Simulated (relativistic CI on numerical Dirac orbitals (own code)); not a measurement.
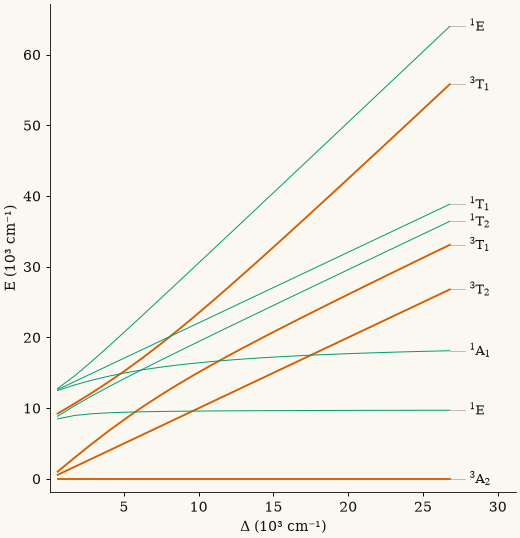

Energies of the terms of d⁸ in an octahedral field as Δ is swept, with B = 570 cm⁻¹, C = 2,610 cm⁻¹. Parametric ligand-field model of a d shell (Racah B and C, crystal field, no spin-orbit coupling), computed by exact diagonalisation. Parity subscripts are left off.

Question: Where does the ground state change, and which bands are spin-allowed?

Answer: The ground term is ³A₂ over the whole range. At Δ = 26,790 cm⁻¹ the lowest spin-allowed transitions from ³A₂ go to ³T₂ at 26,800 cm⁻¹ (373 nm), ³T₁ at 33,100 cm⁻¹ (302 nm) and ³T₁ at 55,800 cm⁻¹ (179 nm).
